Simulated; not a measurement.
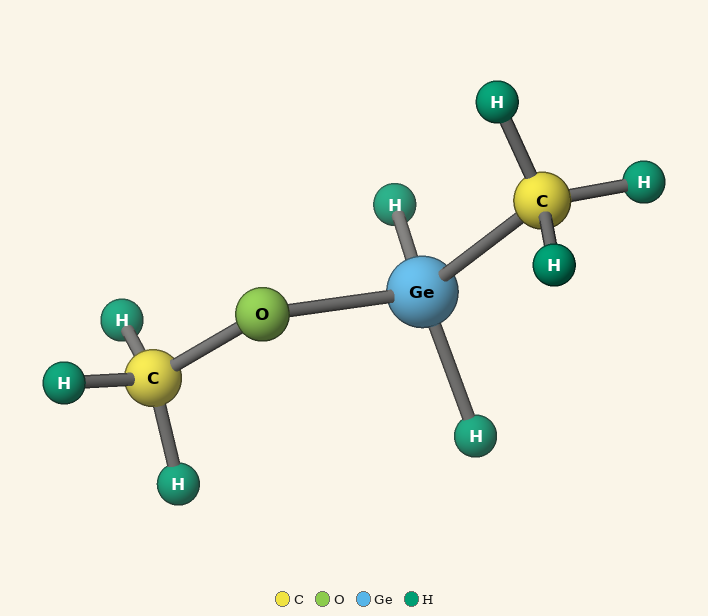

Starting geometry of the run.

The calculation was set up as follows.

```yaml
crystal:
  periodic: [false, false, false]
  atoms:
    - {symbol: C, position_ang: [0.239163, 2.136217, 0.178182]}
    - {symbol: O, position_ang: [0.656685, 0.796170, 0.156492]}
    - {symbol: Ge, position_ang: [-0.572511, -0.468820, -0.110780]}
    - {symbol: C, position_ang: [0.410825, -2.136710, -0.079552]}
    - {symbol: H, position_ang: [1.115950, 2.765796, 0.350308]}
    - {symbol: H, position_ang: [-0.483081, 2.333677, 0.982530]}
    - {symbol: H, position_ang: [-0.218128, 2.444386, -0.772353]}
    - {symbol: H, position_ang: [-1.624458, -0.363246, 1.017065]}
    - {symbol: H, position_ang: [-1.257559, -0.193183, -1.468910]}
    - {symbol: H, position_ang: [0.906246, -2.254150, 0.884532]}
    - {symbol: H, position_ang: [-0.261559, -2.981384, -0.237028]}
    - {symbol: H, position_ang: [1.165429, -2.133953, -0.866486]}
basis:
  gaussian: {orbitals: "6-31G*"}
hamiltonian: {xc: {name: r2SCAN}, dispersion: d3bj}
md: {timestep: 0.5 fs, n_steps: 20, ensemble: nvt_nose_hoover, temperature: 1000, initial_velocities: maxwell_boltzmann, seed: 78}
```

Command:

```sh
dft run in.yaml --threads 4 --pin off --events-out ev --progress --plain --max-ram 10444MiB
```

Output (its end):

```
mean field -60758.48260140 eV, -2232.8330520229 hartree, gradient 2.1e-5 eV, S^2 0.000000; 1 other end points of the search recorded, 0 dependent functions left out
the calculation of the forces begins
reference -60758.48261158 eV, -2232.8330523967 hartree; 30, 30 occupied and 66, 66 virtual orbitals, 1192 factors
md step    20: t =    10.00 fs  T =   461.6 K  F+E_penalty+E_count = -60758.53969197 eV  E_kin = 0.596675 eV  conserved = -60757.94511930 eV  (28 SCF iters)
Total energy: -60758.53970214 eV, -2232.8351504364 hartree
Atom 0 at     0.255919     2.134907     0.216331 Å, force    -1.215178    -0.079240    -1.032609 eV/Å
Atom 1 at     0.607130     0.794089     0.130829 Å, force     1.718807     0.125848    -0.085145 eV/Å
Atom 2 at    -0.566941    -0.442330    -0.129799 Å, force    -2.118310    -3.189672     0.662497 eV/Å
Atom 3 at     0.437046    -2.219525    -0.036433 Å, force    -0.242746    -0.278861    -0.064731 eV/Å
Atom 4 at     1.106466     2.758923     0.322277 Å, force     1.245806     0.512930     0.012763 eV/Å
Atom 5 at    -0.373346     2.290270     1.054260 Å, force    -0.883178     0.400833     1.274454 eV/Å
Atom 6 at    -0.313630     2.447106    -0.670200 Å, force     0.061963     0.229216    -0.159124 eV/Å
Atom 7 at    -1.455222    -0.763887     1.247172 Å, force     0.455085     0.785619    -1.106747 eV/Å
Atom 8 at    -1.658254    -0.185662    -1.375409 Å, force     1.237765    -0.093908     1.007618 eV/Å
Atom 9 at     0.877187    -2.324947     0.973466 Å, force    -0.428894     0.395620    -0.096266 eV/Å
Atom 10 at    -0.263818    -3.094490    -0.156201 Å, force     0.399804     0.927979    -0.020583 eV/Å
Atom 11 at     1.296520    -2.382658    -0.696333 Å, force    -0.230925     0.263637    -0.392128 eV/Å
Dipole moment:    -0.065903     0.096019    -0.069580 e Å
```

The run converged.

Cost: the run behind this (12 atoms in its input) needed 22 s of wall time on 4 threads of Intel Xeon 6975P-C. The host was shared, and the program was a development build.
